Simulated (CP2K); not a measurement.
**CH5BN2 (SMILES NC1BN1): GFN2-xTB**

What is the energy change on altering one bond length of CH5BN2 at GFN2-xTB? 

The calculation is run with CP2K 2026.2.

5 further runs of the same task are left out: 2 that didn't finish, 3 set aside as unsound or not needed.

## Step 1: The system as given

CH5BN2: 9 atoms, total charge 0, spin state singlet. SMILES: `NC1BN1`. The shape is that of a PBE0-D4/def2-TZVP optimisation. This is one conformer, not always the lowest.

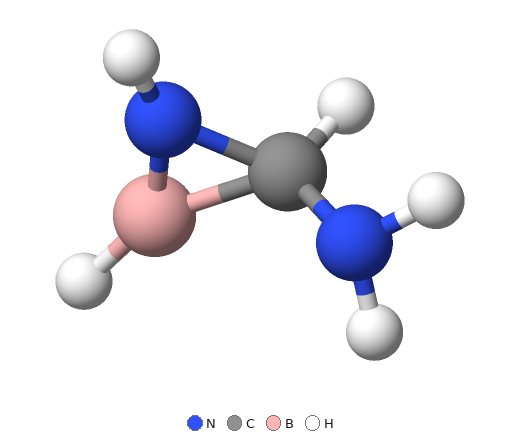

The structure, seen from a chosen angle (nitrogen blue, carbon grey, boron pink, hydrogen white).

## Step 2: The energy at GFN2-xTB

Input file mol.inp:

```
&global
 project_name mol
 run_type ENERGY
 print_level MEDIUM
&end global

&force_eval
 method Quickstep
 &dft
  &qs
   method XTB
   eps_default 1.0E-10
   &xtb
    gfn_type TBLITE
    &tblite
     method GFN2
    &end tblite
    check_atomic_charges F
   &end xtb
  &end qs
  &poisson
   periodic NONE
   poisson_solver ANALYTIC
  &end poisson
  &scf
   scf_guess ATOMIC
   eps_scf 1.0E-06
   max_scf 150
   added_mos 4
   &diagonalization
    algorithm STANDARD
   &end diagonalization
   &mixing
    method DIRECT_P_MIXING
    alpha 0.4
   &end mixing
   &smear ON
    method FERMI_DIRAC
    electronic_temperature [K] 300
   &end smear
  &end scf
  &print
   &moments
    periodic F
    reference COM
    max_moment 1
   &end moments
   &mo ON
    energies T
    occupation_numbers T
    ndigits 6
    &each
     qs_scf 0
    &end each
    add_last NUMERIC
   &end mo
   &hirshfeld OFF
   &end hirshfeld
  &end print
 &end dft
 &subsys
  &cell
   abc 18.8 19.9 19.5
   periodic NONE
  &end cell
  &coord
   N      9.519000    11.242600     8.783750
   C      9.011900     9.971000     9.202050
   B      9.967300     8.854100     9.727550
   N      9.245600     9.578300    10.595850
   H     10.160100    11.165600     8.007350
   H      8.786200    11.890800     8.531950
   H      8.009700     9.731000     8.841650
   H     10.790300     8.009200     9.619050
   H      8.983300     9.945000    11.492650
  &end coord
 &end subsys
&end force_eval
```

Launch:

```console
$ OMP_NUM_THREADS=1 cp2k.psmp mol.inp > mol.out
```

Output:

```text
CP2K| version string:                                       CP2K version 2026.2
[...]
 GLOBAL| Method name                                                        CP2K
[...]
 GLOBAL| Run type                                                         ENERGY
[...]
                             - Atoms:                                          9
[...]
                             - Spherical basis functions:                     21
[...]
 Number of electrons:                                                         22
[...]
  *** SCF run converged in    16 steps ***
[...]
  Fermi energy:                                                -0.21211868125745
[...]
 TB_DIPOLE| Moment [Debye]         -0.00326150      -0.23443269       0.00332023
 TB_DIPOLE| Derivative [a.u.]       0.00000000       0.00000000       0.00000000
[...]
 ENERGY| Total FORCE_EVAL ( QS ) energy [hartree]            -11.722443162366391
[...]
```

Wall time 0.22 s (1 thread of Arm Neoverse V2, shared host).

## Step 3: The distorted shape at the same level

Input file calc.inp:

```
&FORCE_EVAL
  METHOD Quickstep
  &DFT
    CHARGE 0
    MULTIPLICITY 1
    &QS
      METHOD XTB
      EPS_DEFAULT 1.0E-10
      &XTB
        GFN_TYPE TBLITE
        &TBLITE
          METHOD GFN2
        &END
        CHECK_ATOMIC_CHARGES F
      &END
    &END
    &POISSON
      PERIODIC NONE
      POISSON_SOLVER ANALYTIC
    &END
    &SCF
      SCF_GUESS ATOMIC
      EPS_SCF 1.0E-06
      MAX_SCF 150
      ADDED_MOS 4
      &DIAGONALIZATION
        ALGORITHM STANDARD
      &END
      &MIXING
        METHOD DIRECT_P_MIXING
        ALPHA 0.4
      &END
      &SMEAR ON
        METHOD FERMI_DIRAC
        ELECTRONIC_TEMPERATURE [K] 300
      &END
    &END
    &PRINT
      &MOMENTS
        PERIODIC F
        REFERENCE COM
        MAX_MOMENT 1
      &END
      &MO ON
        ENERGIES T
        OCCUPATION_NUMBERS T
        NDIGITS 6
        &EACH
          QS_SCF 0
        &END
        ADD_LAST NUMERIC
      &END
      &HIRSHFELD OFF
      &END
    &END
  &END
  &SUBSYS
    &CELL
      ABC [angstrom] 18.8 20.1 19.5
      PERIODIC NONE
    &END
    &COORD
      N      9.519000    11.245369     8.783750
      C      9.011900     9.973769     9.202050
      B      9.967300     8.856869     9.727550
      N      9.245600     9.581069    10.595850
      H     10.160100    11.168369     8.007350
      H      8.566358    12.088031     8.456409
      H      8.009700     9.733769     8.841650
      H     10.790300     8.011969     9.619050
      H      8.983300     9.947769    11.492650
    &END
  &END
&END

&GLOBAL
  PROJECT calc
  RUN_TYPE ENERGY
  PRINT_LEVEL MEDIUM
&END
```

Launch:

```console
$ OMP_NUM_THREADS=1 cp2k.psmp calc.inp > calc.out
```

Output:

```text
CP2K| version string:                                       CP2K version 2026.2
[...]
 GLOBAL| Method name                                                        CP2K
[...]
 GLOBAL| Run type                                                         ENERGY
[...]
                             - Atoms:                                          9
[...]
                             - Spherical basis functions:                     21
[...]
 Number of electrons:                                                         22
[...]
  *** SCF run converged in    15 steps ***
[...]
  Fermi energy:                                                -0.21761073885033
[...]
 TB_DIPOLE| Moment [Debye]          0.11793072      -0.51257866       0.10992428
 TB_DIPOLE| Derivative [a.u.]       0.00000000       0.00000000       0.00000000
[...]
 ENERGY| Total FORCE_EVAL ( QS ) energy [hartree]            -11.687945409860092
[...]
```

Run time: 0.22 s. Hardware: 1 thread of Arm Neoverse V2, shared host.

## Step 4: Outcome

At GFN2-xTB:

```
                                                         quantity         value
                                        first shape: total energy  -11.72244 Eh
           first shape: dipole moment (from atomic charges alone)        0.23 D
                                         first shape: HOMO energy      -9.64 eV
                                         first shape: LUMO energy      -4.88 eV
                                       first shape: HOMO–LUMO gap       4.77 eV
                                   first shape: dispersion energy  -9.32 kJ/mol
                                    distorted shape: total energy  -11.68795 Eh
       distorted shape: dipole moment (from atomic charges alone)        0.54 D
                                     distorted shape: HOMO energy      -9.64 eV
                                     distorted shape: LUMO energy      -5.03 eV
                                   distorted shape: HOMO–LUMO gap       4.62 eV
                               distorted shape: dispersion energy  -9.41 kJ/mol
energy change with the N1–H6 bond stretched from 1.010 to 1.313 Å      0.939 eV
```

In words: With the N1–H6 bond stretched from 1.010 to 1.313 Å the energy rises by 0.94 eV (21.6 kcal/mol). The first shape isn't relaxed at this level, so the change isn't measured from a minimum. The dipole (first shape) comes from point charges on the atoms alone, without atomic dipoles, so it is partial. The dipole (distorted shape) comes from point charges on the atoms alone, without atomic dipoles, so it is partial.
